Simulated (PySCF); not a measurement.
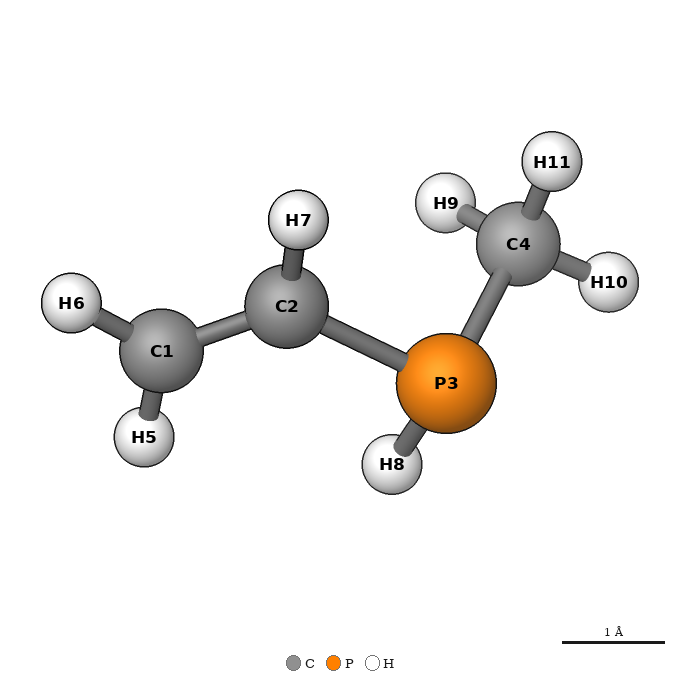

The view is orthographic, and the bar gives the scale. Computed geometry: PBE0-D3(BJ)/def2-SVP optimisation. No frequency run is at hand to confirm it as a minimum.

Give an XYZ file in the frame of the picture: x to the right, y up, z towards the viewer, origin at the mean of the atomic positions.

```xyz
11
C3H7P
C   -1.92  -0.45   0.57
C   -0.69  -0.01   0.85
P    0.88  -0.77   0.32
C    1.59   0.60  -0.71
H   -2.09  -1.30  -0.11
H   -2.81   0.02   1.00
H   -0.57   0.84   1.54
H    0.35  -1.57  -0.74
H    0.87   1.01  -1.44
H    2.48   0.23  -1.24
H    1.92   1.41  -0.04
```

Cost: the PBE0-D3(BJ)/def2-SVP geometry optimisation behind this (11 atoms in its input) took 16 s (wall time) on one thread of Arm Neoverse V1, with a peak memory of 0.38 GiB. The host was shared with other jobs.
